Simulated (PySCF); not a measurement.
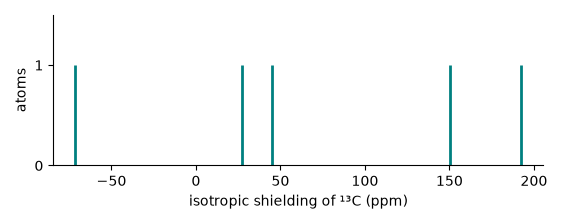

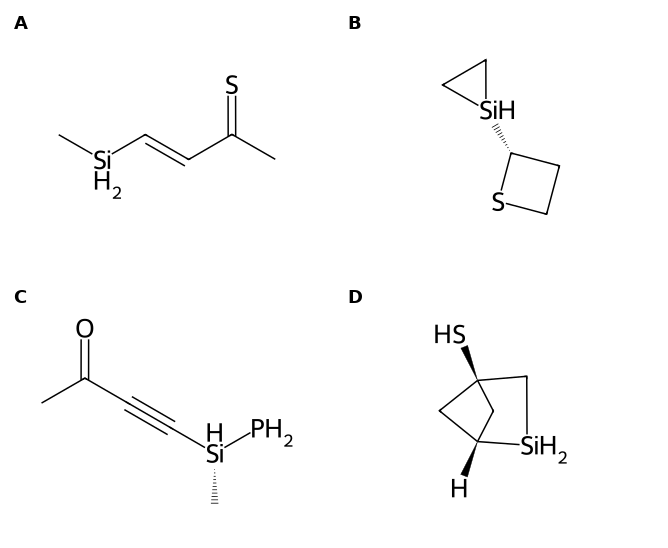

The sticks are computed shieldings of one of the molecules, for one fixed geometry (GFN2-xTB) with near-equal lines merged to their mean. Low shielding means a high chemical shift. Method: GIAO PBE0/pcSseg-1 NMR shielding, non-relativistic, gas phase (PySCF 2.14.0).

Which molecule gives this pattern?

A, `C[SiH2]/C=C/C(C)=S`. Its 5 C atoms give lines at −71.3, 27.5, 45.2, 150.6, 192.4 ppm.

The geometry is semi-empirical. Around P, Si such bond lengths and angles can be off by a tenth of an ångström or more and by several degrees, and values that hang on the shape move with them.

Run times: 4 timed runs behind this (PBE0/pcSseg-1 NMR shielding; inputs of 17 atoms) took 53 to 78 s of wall time each, on one thread of Arm Neoverse N1. The hosts were shared with other jobs, which can slow a run.
